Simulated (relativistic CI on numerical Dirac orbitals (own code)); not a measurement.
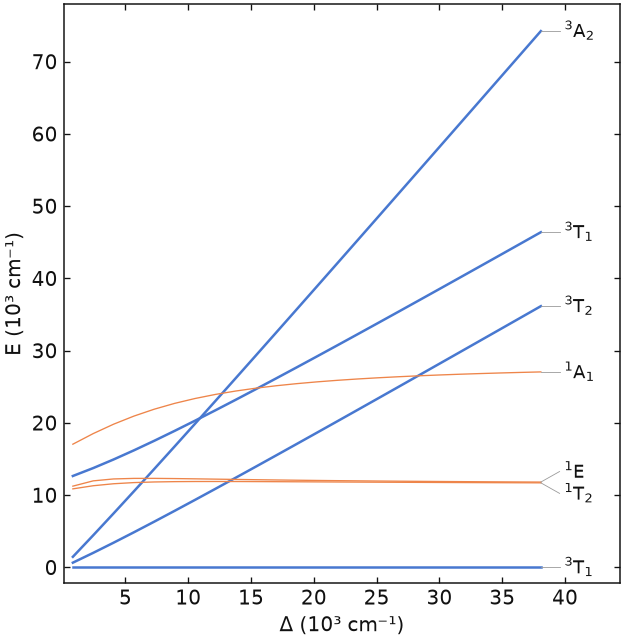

Term energies above the ground term against the cubic field splitting, with B = 810 cm⁻¹, C = 3,270 cm⁻¹. Parametric ligand-field model of a d shell (Racah B and C, crystal field, no spin-orbit coupling), computed by exact diagonalisation. Parity subscripts are left off.

**For which dⁿ configuration and site is this Tanabe–Sugano diagram drawn?**

d² in an octahedral field (d⁸ in a tetrahedral field gives the same diagram). The ground term is ³T₁ over the whole range. At Δ = 23,490 cm⁻¹ the lowest spin-allowed transitions from ³T₁ go to ³T₂ at 21,800 cm⁻¹ (459 nm), ³T₁ at 32,300 cm⁻¹ (310 nm) and ³A₂ at 45,300 cm⁻¹ (221 nm).
